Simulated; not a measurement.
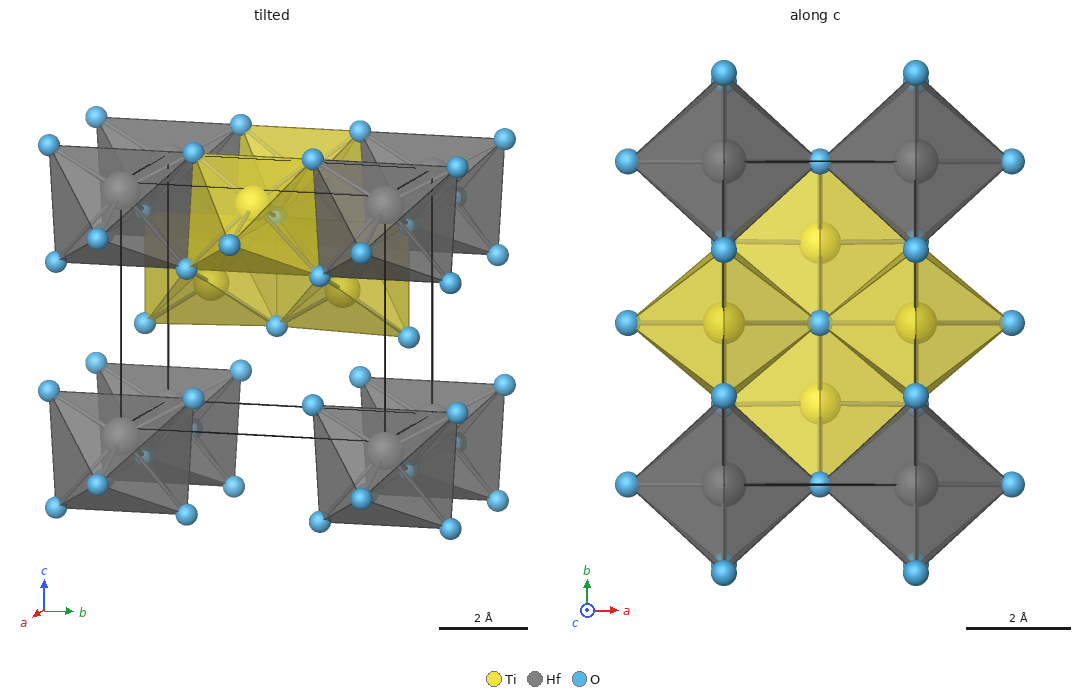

Polyhedral drawing of the structure, looking slightly off an axis and along the c axis. Thin lines show the conventional unit cell, with boundary atoms drawn in all their periodic places. Some atoms of the next cells are drawn as well.

HfTi3O8, space group Pmm2 (No. 25), a = 3.727 Å, b = 6.271 Å, c = 5.684 Å, α = 90.00°, β = 90.00°, γ = 90.00°. Provenance: a structure type filled with these elements by a generator (whether the compound takes this form wasn't checked). Earlier steps of the study, as a rule a relaxation of our own, may have changed the cell and positions, so they can lie some per cent off the listed ones. It went into a calculation with the program.

This one geometry was computed with an electronic-structure code (DFT, plane waves, PAW) at five levels of theory: PBE0, PBE with spin-orbit coupling, HSE06, PBE and r2SCAN. It was relaxed beforehand with r2SCAN.

### Which level gives the highest pressure at this volume, and what does that say about its equilibrium volume?

Highest: PBE with spin-orbit coupling (5.1 GPa) and PBE (5.1 GPa), which points to the largest equilibrium volume. Lowest, with the smallest volume: PBE0 (-1.8 GPa) and HSE06 (-1.7 GPa). Levels within 0.5 GPa of each other can't be told apart.

### How does the band gap change with the level of theory?

PBE with spin-orbit coupling: a gap of 2.90 eV, indirect; PBE: a gap of 2.90 eV, indirect; r2SCAN: a gap of 3.28 eV, indirect; HSE06: a gap of 4.46 eV, indirect; PBE0: a gap of 5.21 eV, indirect.

### Collect the results in a table.

| level | cutoff (eV) | k-mesh of the run's cell | gap (eV) | pressure (GPa) |
| --- | --- | --- | --- | --- |
| PBE0 | 420 | 4×2×4 | 5.21 | -1.8 |
| PBE with spin-orbit coupling | 420 | 8×4×4 | 2.90 | 5.1 |
| HSE06 | 420 | 4×2×4 | 4.46 | -1.7 |
| PBE | 420 | 8×4×4 | 2.90 | 5.1 |
| r2SCAN | 500 | 8×4×4 | 3.28 | 0.0 |

Gaps are taken on the k-mesh, the band path or extra points of each run.

Cost: 5 timed runs behind this (inputs of 12 atoms) needed 5.7 to 68 s of wall time each (median 10 s), on one NVIDIA H100 GPU, with 2 threads of AMD EPYC 7R13 (Zen 3). For example: r2SCAN single point, 5.7 s; PBE band structure, 7.5 s; PBE0 single point, 56 s; HSE06 single point, 68 s. The times give a sense of scale, and aren't a controlled comparison. The hosts were shared with other jobs. The program was a development build.
